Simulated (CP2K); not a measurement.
# Fluoroacetylene: bond lengths and angles

Fluoroacetylene (C₂HF), its geometry optimised with PBE in CP2K. Hydrogen atoms carry no label.

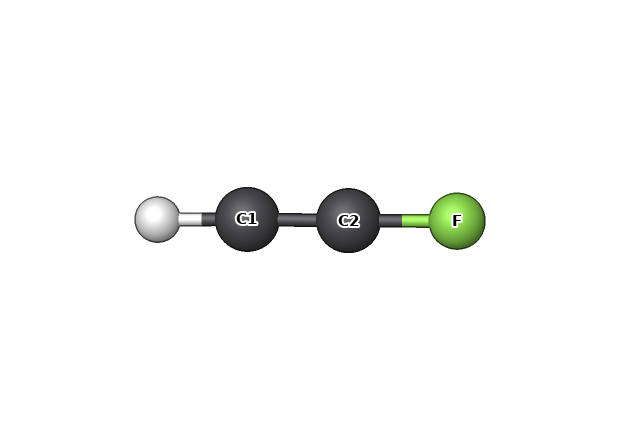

Among the bonds without hydrogen the shortest is a C–C bond with 1.205 Å, the longest a C–F bond with 1.292 Å.

| bond | length (Å) |
| --- | --- |
| C1–C2 | 1.205 |
| C2–F | 1.292 |

| angle | degrees |
| --- | --- |
| C1–C2–F | 179.6 |

Cost of the run (CP2K, relaxation, PBE, C2HF, 4 atoms, basis TZV2P-MOLOPT): 69 s of wall time on 2 threads of Arm Neoverse V1, shared host.
